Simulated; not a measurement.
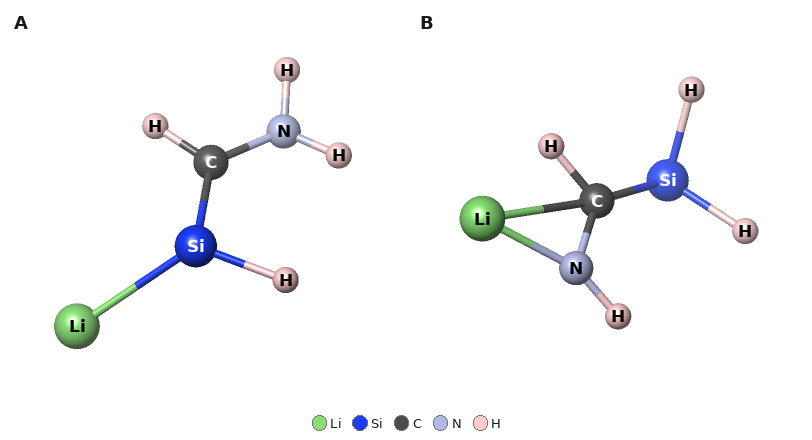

2 stationary structures of one formula. Geometries: PBE-D4/def2-SVP. Electronic energies: PBE-D4/def2-SVP, without zero-point energy. No frequency run is at hand to confirm each as a minimum. Each is one conformer, not always the lowest.

> Which structure is the most stable?

B is lowest (C1); A lies 42.5 kJ/mol above it (C1).

Of two timed runs behind this (inputs of 8 atoms), the shorter took 30 s of wall time and the longer 37 s, on 2 threads of Arm Neoverse V1. The hosts were shared, and the program was a development build.
